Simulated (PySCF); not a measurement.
**C$_{3}$H$_{4}$O$_{2}$SSi: geometry relaxation**

C$_{3}$H$_{4}$O$_{2}$SSi, computed with PBE0-D3(BJ)/def2-SVP geometry optimisation, gas phase (PySCF 2.14.0).

It belongs to a series of runs on one base structure; here: constitutional isomer.

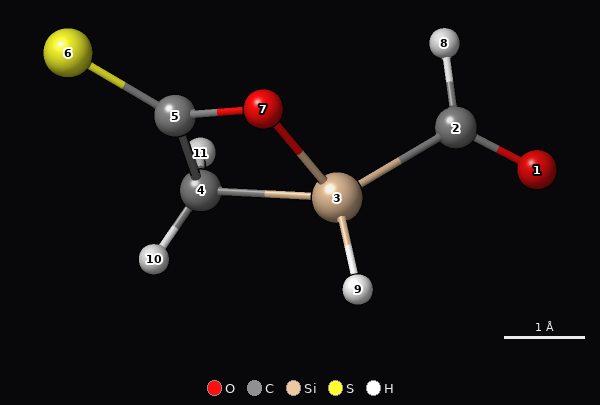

Fig. 1: The starting structure (ball-and-stick view, seen at a tilt; atoms are numbered from 1 in the order of the input). Bond lengths as drawn: C–C 1.48 Å, C–H 1.05 to 1.11 Å, C–O 1.18 to 1.35 Å, C–S 1.61 Å, C–Si 1.91 to 1.96 Å, H–Si 1.44 Å and O–Si 1.72 Å.

**Input file**
```
{"job": {"xc": "PBE0", "basis": "def2-SVP", "d3": "d3bj", "grid": 1, "shake": 0.01, "kind": "geom"}, "charge": 0, "multiplicity": 1}
O     -3.131950    -0.411950    -0.368460
C     -2.110690    -0.382780     0.213480
Si    -0.563480     0.528410    -0.429820
C      1.124810    -0.464170    -0.558310
C      1.469660     0.339800     0.638570
S      2.818350     0.406040     1.509150
O      0.378540     1.088760     0.898430
H     -1.998860    -0.909700     1.180100
H     -0.768630     1.608160    -1.353320
H      1.737400    -0.289000    -1.398870
H      1.082970    -1.539400    -0.346620
```

The first line tells a small driver script what to run in PySCF; the rest is the geometry in Å.

Launched with:
```bash
OMP_NUM_THREADS=1 python <driver script> task.json out
```

**What the program printed**
```
step   0  E = -953.86705558  max force = 0.048092
step   1  E = -953.87484170  max force = 0.008668
step   2  E = -953.87513272  max force = 0.003685
step   3  E = -953.87524738  max force = 0.002348
step   4  E = -953.87529901  max force = 0.000911
step   5  E = -953.87533651  max force = 0.000533
step   6  E = -953.87536501  max force = 0.000929
step   7  E = -953.87538589  max force = 0.001014
step   8  E = -953.87541771  max force = 0.001148
step   9  E = -953.87544942  max force = 0.000626
step  10  E = -953.87546330  max force = 0.000630
step  11  E = -953.87546655  max force = 0.000381
optimisation converged
```

**Trajectory as extended XYZ (Å, eV, eV/Å), 12 frames, from step=0 to step=11**
```
11
Properties=species:S:1:pos:R:3:forces:R:3 step=0 energy=-25956.04466
O    -3.1319   -0.4119   -0.3685   -2.4730  -0.0374  -1.4967
C    -2.1107   -0.3828    0.2135    1.9983   0.1990   0.8909
Si   -0.5635    0.5284   -0.4298    1.4539  -1.0390   0.2851
C     1.1248   -0.4642   -0.5583   -2.2427  -0.4031   0.4816
C     1.4697    0.3398    0.6386    0.1392   0.6168   0.7087
S     2.8184    0.4060    1.5091    0.4486  -0.1107   0.1540
O     0.3785    1.0888    0.8984   -0.1731   0.3100   0.4878
H    -1.9989   -0.9097    1.1801    0.1763  -0.2970   0.6071
H    -0.7686    1.6082   -1.3533   -0.4098   0.6395  -0.7466
H     1.7374   -0.2890   -1.3989    1.0371   0.2485  -1.3465
H     1.0830   -1.5394   -0.3466    0.0452  -0.1266  -0.0253
11
Properties=species:S:1:pos:R:3:forces:R:3 step=1 energy=-25956.25653
O    -3.1243   -0.3878   -0.0473    0.4457   0.0464   0.1795
C    -2.0873   -0.3439    0.5746   -0.3598  -0.0608  -0.1022
Si   -0.5255    0.5799   -0.0528    0.2140  -0.1349   0.1432
C     1.0653   -0.4415   -0.1994    0.0355   0.2932  -0.3821
C     1.4872    0.3612    1.0312   -0.0145  -0.1423  -0.1208
S     2.8750    0.3223    1.8505    0.0028   0.0327   0.0574
O     0.4183    1.1425    1.3041   -0.0751   0.0799  -0.0520
H    -1.9834   -0.8825    1.5590   -0.0358   0.0066  -0.0327
H    -0.8508    1.6546   -1.0224    0.0025  -0.0203  -0.0160
H     1.7186   -0.2647   -1.0801   -0.1856  -0.0538   0.3022
H     1.0247   -1.5228   -0.0124   -0.0297  -0.0466   0.0234
11
Properties=species:S:1:pos:R:3:forces:R:3 step=2 energy=-25956.26445
O    -3.0854   -0.3730   -0.0678   -0.0533  -0.0945   0.1169
C    -2.0800   -0.3532    0.5975    0.0953   0.0998  -0.1828
Si   -0.5241    0.5681   -0.0440    0.0928   0.0073   0.1895
C     1.0614   -0.4331   -0.2095    0.0387  -0.0052  -0.1083
C     1.4894    0.3614    1.0234    0.0069   0.0081  -0.0150
S     2.8708    0.3320    1.8551    0.0150  -0.0353  -0.0057
O     0.4234    1.1476    1.2978   -0.0358   0.0663  -0.0210
H    -2.0046   -0.8948    1.5814   -0.1038  -0.0055  -0.0245
H    -0.8610    1.6327   -1.0203   -0.0434  -0.0306  -0.0093
H     1.7063   -0.2541   -1.0842   -0.0151  -0.0059   0.0558
H     1.0218   -1.5164   -0.0242    0.0027  -0.0045   0.0046
11
Properties=species:S:1:pos:R:3:forces:R:3 step=3 energy=-25956.26757
O    -3.0948   -0.3948   -0.0537   -0.0664   0.0193  -0.1031
C    -2.0810   -0.3529    0.5947    0.0475  -0.0596   0.0720
Si   -0.5202    0.5660   -0.0391   -0.0233   0.1059   0.0219
C     1.0650   -0.4254   -0.2150   -0.0422  -0.1207   0.0705
C     1.4913    0.3641    1.0210    0.0692   0.0204   0.0192
S     2.8712    0.3222    1.8556   -0.0111  -0.0169  -0.0108
O     0.4280    1.1559    1.2956   -0.0364   0.0017  -0.0162
H    -2.0126   -0.8859    1.5825    0.0223   0.0051   0.0353
H    -0.8652    1.6217   -1.0217   -0.0330  -0.0016  -0.0093
H     1.7096   -0.2439   -1.0835    0.0547   0.0291  -0.0786
H     1.0265   -1.5097   -0.0313    0.0188   0.0174  -0.0009
11
Properties=species:S:1:pos:R:3:forces:R:3 step=4 energy=-25956.26898
O    -3.0844   -0.4056   -0.0613   -0.0292  -0.0161  -0.0468
C    -2.0761   -0.3602    0.5967    0.0212   0.0180   0.0342
Si   -0.5229    0.5743   -0.0350    0.0059   0.0107   0.0279
C     1.0613   -0.4243   -0.2130   -0.0414  -0.0175   0.0190
C     1.4927    0.3698    1.0187    0.0439  -0.0233   0.0078
S     2.8754    0.3182    1.8476   -0.0162   0.0127   0.0072
O     0.4312    1.1651    1.2950    0.0077  -0.0033  -0.0293
H    -2.0095   -0.8923    1.5858    0.0045  -0.0011   0.0058
H    -0.8776    1.6256   -1.0196   -0.0233  -0.0052   0.0048
H     1.7051   -0.2460   -1.0850    0.0194   0.0166  -0.0295
H     1.0228   -1.5075   -0.0250    0.0076   0.0085  -0.0011
11
Properties=species:S:1:pos:R:3:forces:R:3 step=5 energy=-25956.27000
O    -3.0723   -0.4257   -0.0694    0.0140  -0.0250   0.0148
C    -2.0742   -0.3676    0.6046    0.0101   0.0177  -0.0136
Si   -0.5266    0.5768   -0.0273    0.0274  -0.0231   0.0222
C     1.0598   -0.4200   -0.2157    0.0042   0.0205  -0.0047
C     1.4989    0.3749    1.0136   -0.0243  -0.0012  -0.0054
S     2.8808    0.3239    1.8432   -0.0063   0.0033  -0.0047
O     0.4382    1.1726    1.2914    0.0168   0.0045  -0.0137
H    -2.0129   -0.8963    1.5962   -0.0179   0.0090  -0.0102
H    -0.8997    1.6208   -1.0131   -0.0074  -0.0018   0.0102
H     1.6995   -0.2394   -1.0925   -0.0202   0.0041   0.0151
H     1.0266   -1.5027   -0.0260    0.0035  -0.0079  -0.0101
11
Properties=species:S:1:pos:R:3:forces:R:3 step=6 energy=-25956.27077
O    -3.0480   -0.4708   -0.0793    0.0219  -0.0234   0.0334
C    -2.0673   -0.3838    0.6177    0.0078   0.0114  -0.0211
Si   -0.5316    0.5792   -0.0140   -0.0060  -0.0422  -0.0241
C     1.0570   -0.4100   -0.2202    0.0132   0.0263   0.0071
C     1.5046    0.3870    1.0049   -0.0478   0.0132  -0.0151
S     2.8888    0.3332    1.8294    0.0092   0.0066   0.0034
O     0.4462    1.1887    1.2862    0.0370  -0.0087   0.0023
H    -2.0182   -0.9002    1.6161   -0.0187   0.0128  -0.0074
H    -0.9344    1.6102   -1.0016    0.0114   0.0098   0.0138
H     1.6870   -0.2234   -1.1035   -0.0301   0.0022   0.0252
H     1.0339   -1.4928   -0.0307    0.0021  -0.0079  -0.0176
11
Properties=species:S:1:pos:R:3:forces:R:3 step=7 energy=-25956.27134
O    -3.0263   -0.5228   -0.0810    0.0236  -0.0092   0.0294
C    -2.0610   -0.4020    0.6326   -0.0060  -0.0094  -0.0099
Si   -0.5377    0.5762   -0.0032   -0.0314  -0.0322  -0.0521
C     1.0558   -0.3993   -0.2266    0.0201   0.0065   0.0132
C     1.5092    0.3995    0.9950   -0.0514   0.0239  -0.0133
S     2.8969    0.3508    1.8135    0.0167   0.0011  -0.0004
O     0.4505    1.1995    1.2811    0.0311  -0.0082   0.0190
H    -2.0231   -0.8983    1.6410   -0.0062   0.0135   0.0036
H    -0.9660    1.5984   -0.9890    0.0226   0.0162   0.0097
H     1.6733   -0.2016   -1.1160   -0.0224   0.0022   0.0178
H     1.0466   -1.4832   -0.0423    0.0035  -0.0044  -0.0171
11
Properties=species:S:1:pos:R:3:forces:R:3 step=8 energy=-25956.27221
O    -3.0053   -0.5880   -0.0699    0.0157   0.0067   0.0143
C    -2.0549   -0.4244    0.6552   -0.0161  -0.0337   0.0036
Si   -0.5466    0.5666    0.0062   -0.0435  -0.0013  -0.0590
C     1.0562   -0.3868   -0.2374    0.0030  -0.0207   0.0119
C     1.5122    0.4144    0.9809   -0.0219   0.0236  -0.0084
S     2.9074    0.3771    1.7876    0.0165  -0.0016  -0.0005
O     0.4502    1.2060    1.2756    0.0140  -0.0083   0.0279
H    -2.0266   -0.8884    1.6785    0.0091   0.0125   0.0171
H    -0.9991    1.5836   -0.9739    0.0237   0.0158  -0.0003
H     1.6565   -0.1705   -1.1336   -0.0051   0.0048   0.0014
H     1.0681   -1.4725   -0.0640    0.0046   0.0021  -0.0079
11
Properties=species:S:1:pos:R:3:forces:R:3 step=9 energy=-25956.27307
O    -2.9902   -0.6534   -0.0419    0.0121   0.0123  -0.0075
C    -2.0477   -0.4465    0.6824   -0.0317  -0.0286   0.0175
Si   -0.5571    0.5558    0.0112   -0.0322   0.0211  -0.0308
C     1.0546   -0.3761   -0.2513   -0.0059  -0.0290  -0.0049
C     1.5135    0.4280    0.9636    0.0154   0.0070   0.0043
S     2.9183    0.4053    1.7551    0.0067  -0.0044  -0.0067
O     0.4474    1.2075    1.2698   -0.0165   0.0006   0.0211
H    -2.0199   -0.8725    1.7217    0.0245   0.0060   0.0227
H    -1.0259    1.5726   -0.9613    0.0126   0.0054  -0.0082
H     1.6367   -0.1403   -1.1540    0.0128   0.0037  -0.0132
H     1.0884   -1.4631   -0.0902    0.0022   0.0059   0.0057
11
Properties=species:S:1:pos:R:3:forces:R:3 step=10 energy=-25956.27345
O    -2.9805   -0.6984   -0.0121    0.0053   0.0098  -0.0057
C    -2.0416   -0.4598    0.7068   -0.0186  -0.0169   0.0084
Si   -0.5660    0.5499    0.0132   -0.0067   0.0248   0.0001
C     1.0508   -0.3698   -0.2634   -0.0150  -0.0105  -0.0176
C     1.5136    0.4369    0.9483    0.0324  -0.0085   0.0050
S     2.9266    0.4218    1.7258   -0.0039   0.0010  -0.0038
O     0.4453    1.2085    1.2644   -0.0205  -0.0011   0.0061
H    -2.0058   -0.8590    1.7568    0.0166   0.0028   0.0144
H    -1.0440    1.5666   -0.9551    0.0001  -0.0038  -0.0089
H     1.6210   -0.1225   -1.1709    0.0127  -0.0008  -0.0105
H     1.0986   -1.4569   -0.1087   -0.0023   0.0032   0.0125
11
Properties=species:S:1:pos:R:3:forces:R:3 step=11 energy=-25956.27354
O    -2.9785   -0.7120    0.0082    0.0000   0.0038  -0.0014
C    -2.0368   -0.4626    0.7196   -0.0087   0.0042   0.0053
Si   -0.5699    0.5513    0.0129    0.0093   0.0093   0.0145
C     1.0457   -0.3690   -0.2699   -0.0011   0.0071  -0.0187
C     1.5141    0.4388    0.9393    0.0196  -0.0124   0.0050
S     2.9305    0.4246    1.7108   -0.0051   0.0009  -0.0063
O     0.4467    1.2100    1.2602   -0.0180   0.0021  -0.0038
H    -1.9905   -0.8528    1.7730    0.0078  -0.0015   0.0038
H    -1.0506    1.5669   -0.9554   -0.0059  -0.0071  -0.0040
H     1.6125   -0.1222   -1.1799    0.0073  -0.0061  -0.0043
H     1.0949   -1.4558   -0.1137   -0.0052  -0.0004   0.0099
```

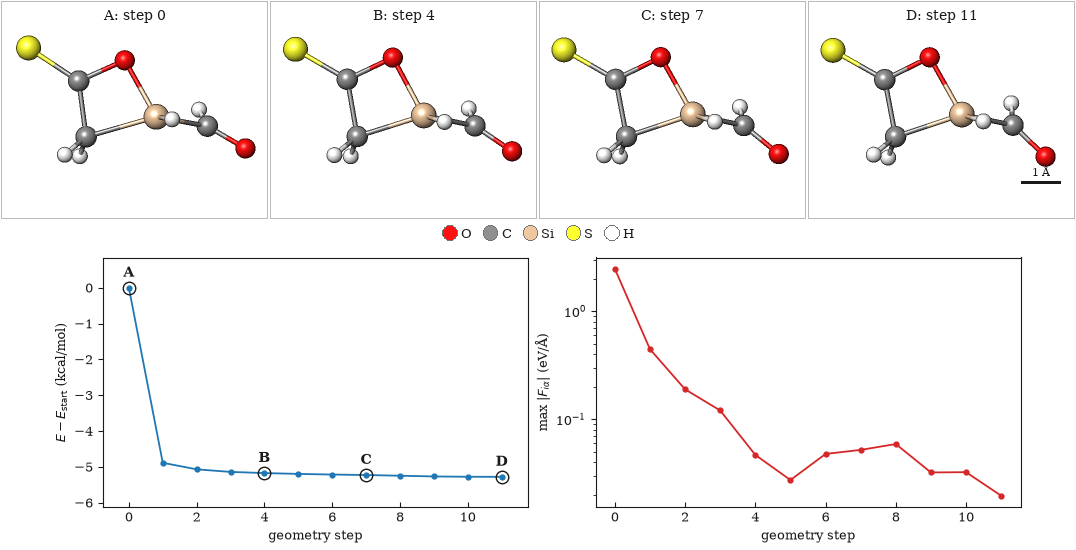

Fig. 2: Frames of the relaxation (ball-and-stick view, seen at a tilt) above the curves, on which the letters mark them (steps are counted from 0).

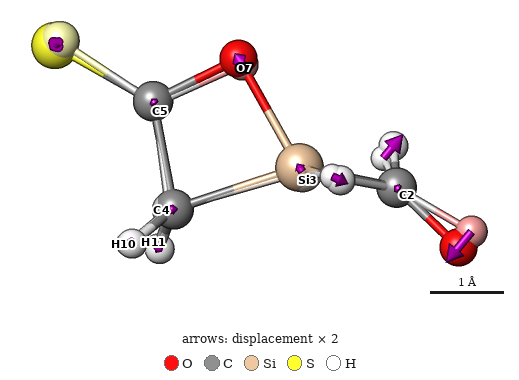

Fig. 3: Start (faint) and end (solid) with the displacements as pink arrows, magnified 2 times (ball-and-stick view, seen at a tilt). The two geometries are laid on each other by the best rigid fit. The atom that moves furthest after the best rigid fit is O1 (0.28 Å). By element the largest moves are O 0.28 Å, H 0.22 Å, S 0.14 Å, Si 0.07 Å, C 0.06 Å. Among the contacts that change: Si3–C4 1.963 → 1.881 Å, Si3–H9 1.436 → 1.483 Å, C4–H10 1.055 → 1.100 Å, C4–C5 1.483 → 1.528 Å. Among the angles that change: C2–Si3–H9 117.4° → 110.8°, O7–Si3–H9 109.2° → 113.5°, O1–C2–Si3 123.3° → 119.3°. The energy falls by 5.28 kcal/mol in 11 geometry steps. Largest force component: 2.5 eV/Å at the start, 0.02 eV/Å at the end. (Atoms are counted from 1 in the order of the input.)

**Key numbers**

- outcome: converged
- total energy: −953.875467 hartree
- dipole moment: 2.17 D
- point group: C1
- hardware: 1 CPU thread, shared host
- wall time: 85 s
- peak memory: 0.54 GiB

Hardware used: one thread of Arm Neoverse V1. The machine was shared with other jobs.
